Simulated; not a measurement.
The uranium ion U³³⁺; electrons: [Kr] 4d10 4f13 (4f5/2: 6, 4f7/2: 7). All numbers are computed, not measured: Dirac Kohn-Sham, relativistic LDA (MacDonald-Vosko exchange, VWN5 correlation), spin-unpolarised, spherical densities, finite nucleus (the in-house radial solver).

```
Z 92
configuration [Kr] 4d10 4f13
relativity Dirac
functional lda_x_rel,vwn5
spin unpolarised
j_filling energy
nucleus finite rms 5.8571 fm
c 137.035999084
```

Wanted: the electron density ρ(r) on a logarithmic scale.

The density falls from 2.6×10⁶ electrons/bohr³ at the inner end (r = 0.00055 bohr) to 0.001 at r = 1.10 bohr, a common measure of the size of an atom or ion. The steps in the slope mark the shells; the radial density has its minima at 0.018, 0.075 and 0.22 bohr.

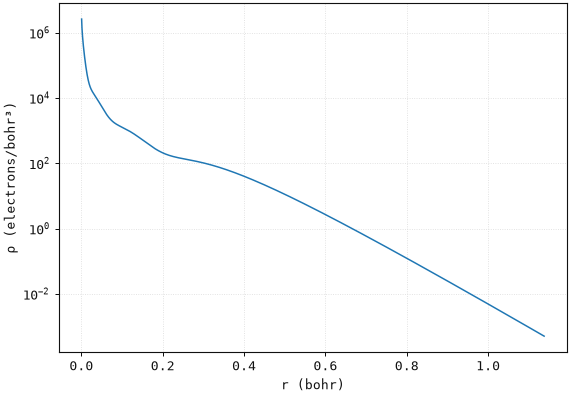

The run behind this took 0.12 s on one thread (processor not recorded).
